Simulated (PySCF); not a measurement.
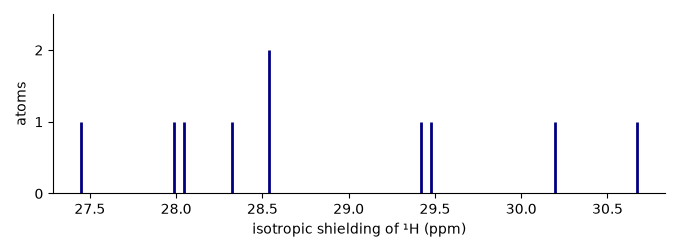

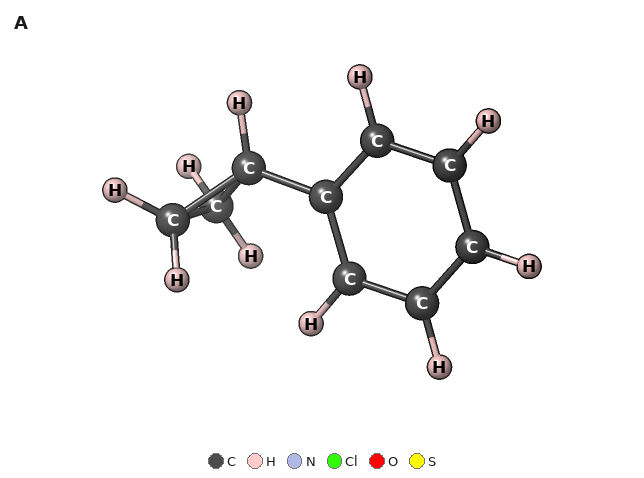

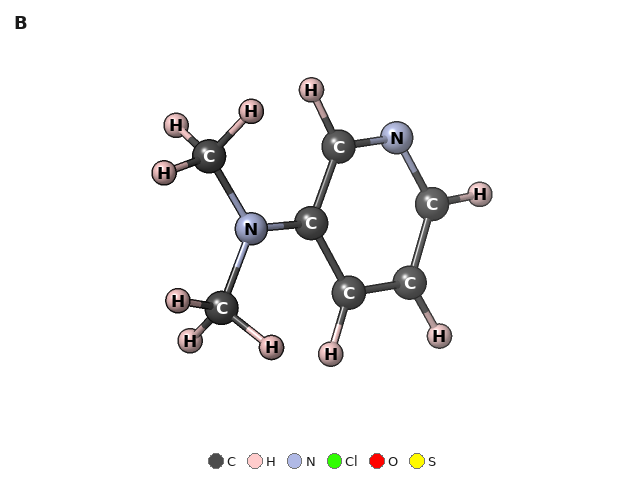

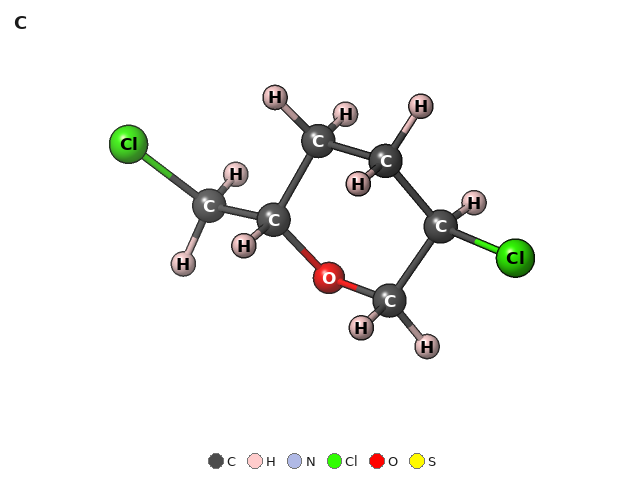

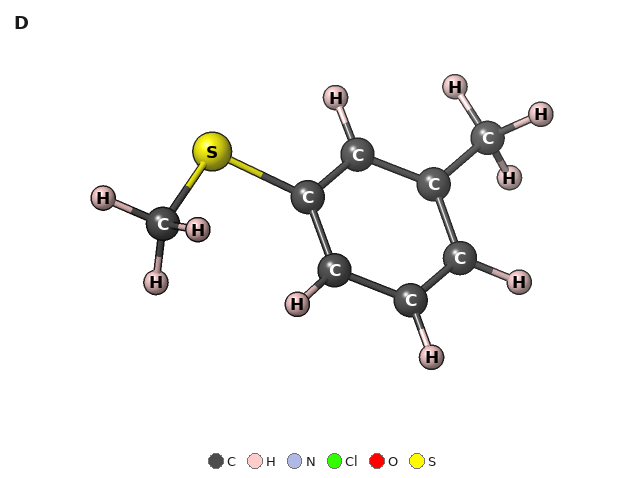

The sticks are computed shieldings of one of the molecules, for one fixed geometry (GFN2-xTB) with near-equal lines merged to their mean. Low shielding means a high chemical shift. Method: GIAO PBE0/pcSseg-1 NMR shielding, non-relativistic, gas phase (PySCF 2.14.0).

Match the spectrum to a structure.

Answer. C, `ClC[C@@H]1CC[C@@H](Cl)CO1`. Its 10 H atoms give lines at 27.45, 27.99, 28.05, 28.32, 28.54 (2 atoms), 29.42, 29.47, 30.20, 30.67 ppm.

Cost: 4 timed runs behind this (PBE0/pcSseg-1 NMR shielding; inputs of 19 atoms) needed 35 to 48 s of wall time each, on one thread (processor not recorded).
